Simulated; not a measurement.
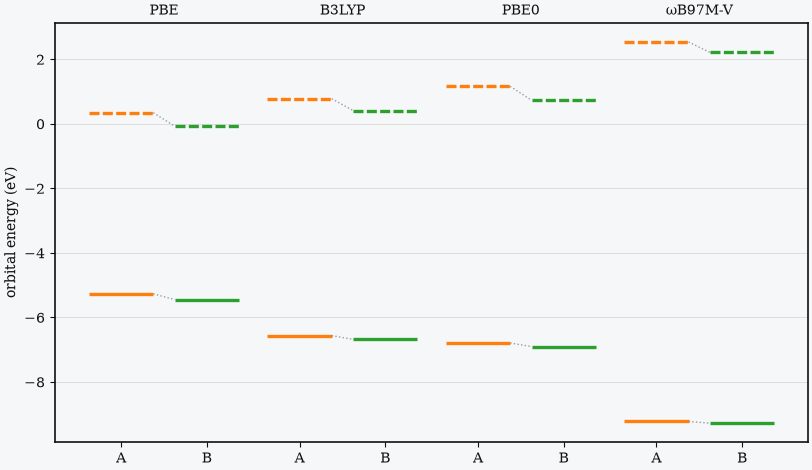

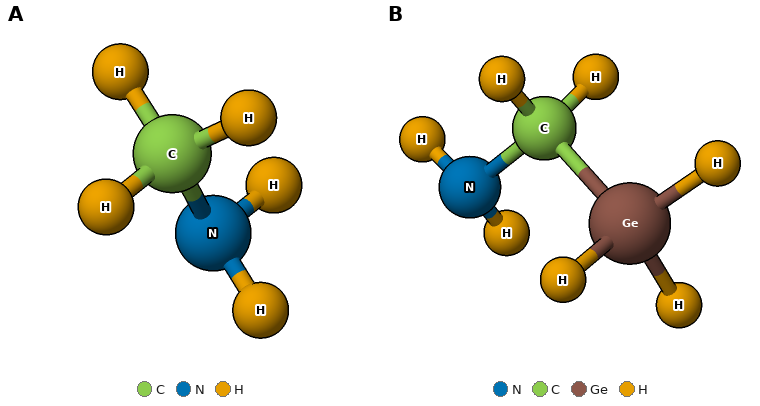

One change: A, CH₅N (SMILES CN), becomes B, CH₇GeN (SMILES N[CH2][GeH3]). H on C is replaced by GeH₃. HOMO (solid) and LUMO (dashed) computed in def2-TZVPP at PBE0-D4/def2-TZVP geometries, both minima by their frequencies, gas phase. Empty levels above zero depend strongly on the basis.

Q: What does the change do to HOMO and LUMO?

A: PBE: the HOMO falls by 0.18 eV, the LUMO falls by 0.42 eV, and the separation goes from 5.61 to 5.37 eV. B3LYP: the HOMO falls by 0.12 eV, the LUMO falls by 0.37 eV, and the separation goes from 7.34 to 7.09 eV. PBE0: the HOMO falls by 0.11 eV, the LUMO falls by 0.43 eV, and the separation goes from 7.96 to 7.63 eV. ωB97M-V: the HOMO falls by 0.05 eV, the LUMO falls by 0.32 eV, and the separation goes from 11.76 to 11.49 eV.

Q: Do the functionals agree on the effect?

A: They agree on the direction for both levels; the HOMO shift lies between −0.18 and −0.05 eV and the LUMO shift between −0.43 and −0.32 eV, while the separations themselves differ by up to 6.1 eV between functionals.
